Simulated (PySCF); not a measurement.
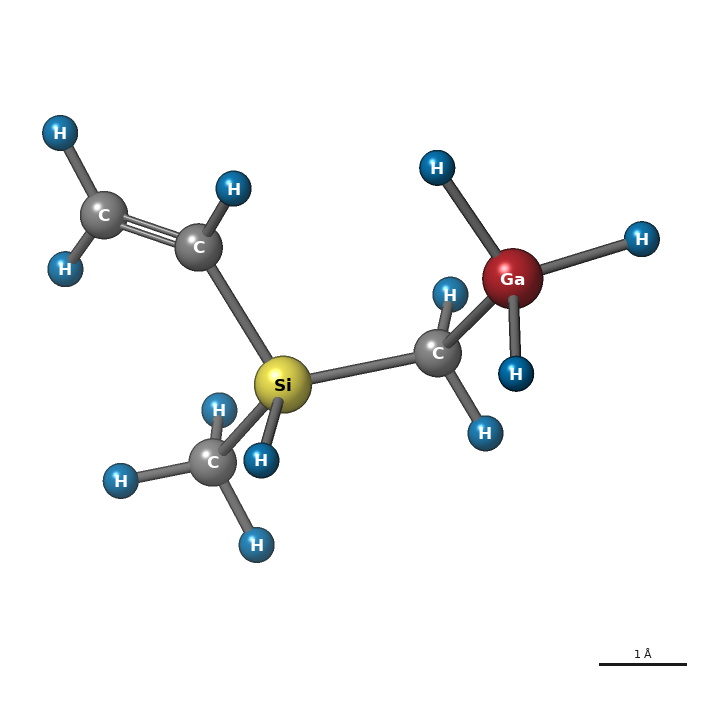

Ball-and-stick drawing of a structure. Double and triple bonds are drawn as two and three sticks.

The species has charge −1 and is a spin singlet. The computed structure is the end point of a PBE0-D3(BJ)/def2-SVP optimisation. No frequency run is at hand to confirm it as a minimum.

Question: Count the atoms of each element.

Answer: C₄H₁₂GaSi⁻, 18 atoms: 4 carbon, 12 hydrogen, 1 gallium and 1 silicon.

Question: Name some functional groups or characteristic bonds that it holds.

Answer: Among them: alkene, Si–H bond.

Question: What is the point group of this geometry?

Answer: C1.

Question: Count the bonded pairs by element.

Answer: 8 C–H, 3 C–Si, 3 Ga–H, 1 C–C, 1 C–Ga, 1 Si–H.

Question: Write the SMILES.

Answer: C=C[Si@@H](C)[CH2][GaH3-]

Cost: the PBE0-D3(BJ)/def2-SVP geometry optimisation behind this (18 atoms in its input) took 7.2 min on one thread (processor not recorded).
